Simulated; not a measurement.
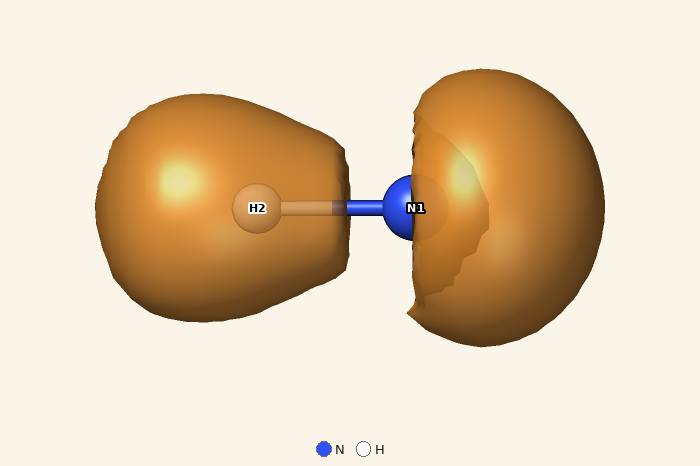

NH (SMILES [NH]) (triplet). Isosurface of the electron localisation function at 0.8 (orange), seen from one side. Core shells and regions of very low density are left out.

Geometry: PBE0-D4/def2-TZVP.

Computed with an electronic-structure code, UKS PBE0-D4/def2-TZVPP.

```xyz
2

N     0.0000    0.0000   -0.0017
H     0.0000    0.0000    1.0379
```

### What do the ELF domains correspond to?

The surface consists of one region around a hydrogen nucleus and one lobe on N, pointing away from the bonds (non-bonding electrons).

Values along some short contacts:
N–H (1.04 Å): the ELF climbs to about 1 towards the hydrogen, as it does in any bond to H; a covalent bond by its length.

The PBE0-D4/def2-TZVPP single point behind this (2 atoms in its input) took 0.26 s of wall time on 2 threads of AMD EPYC 7R13. The host was shared with other jobs. The program was a development build.
